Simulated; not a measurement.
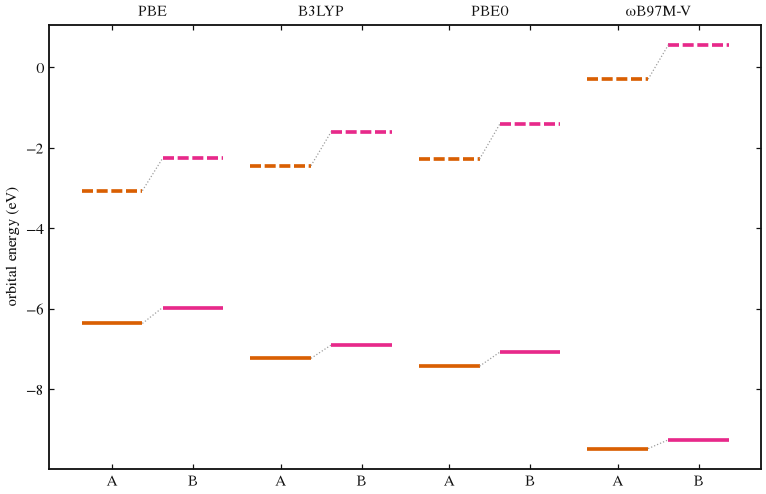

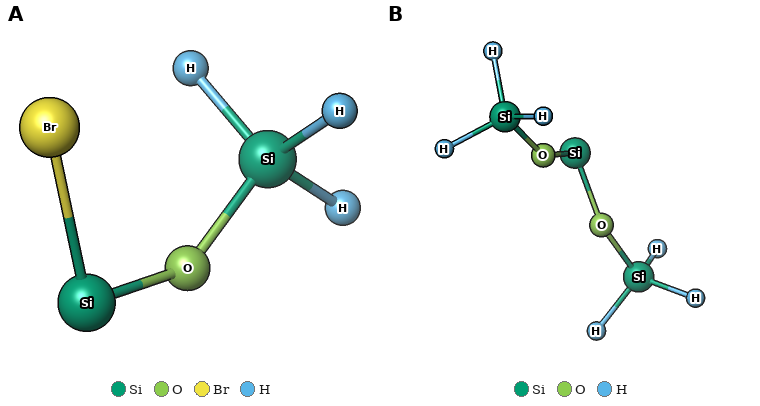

One change: A, Si₂H₃OBr (SMILES [SiH3]O[Si]Br), becomes B, Si₃H₆O₂ (SMILES [SiH3]O[Si]O[SiH3]). Br on Si is replaced by SiH₃O (bound through O). HOMO (solid) and LUMO (dashed) computed in def2-TZVPP at PBE0-D4/def2-TZVP geometries, both minima by their frequencies, gas phase. Empty levels above zero depend strongly on the basis.

Q: What does the change do to HOMO and LUMO?

A: PBE: the HOMO rises by 0.40 eV, the LUMO rises by 0.81 eV, and the separation goes from 3.30 to 3.71 eV. B3LYP: the HOMO rises by 0.33 eV, the LUMO rises by 0.85 eV, and the separation goes from 4.79 to 5.30 eV. PBE0: the HOMO rises by 0.35 eV, the LUMO rises by 0.87 eV, and the separation goes from 5.15 to 5.67 eV. ωB97M-V: the HOMO rises by 0.22 eV, the LUMO rises by 0.85 eV, and the separation goes from 9.18 to 9.82 eV.

Q: Do the functionals agree on the effect?

A: They agree on the direction for both levels; the HOMO shift lies between 0.22 and 0.40 eV and the LUMO shift between 0.81 and 0.87 eV, while the separations themselves differ by up to 6.1 eV between functionals.

Known limits of this run: one conformer of each flexible molecule.
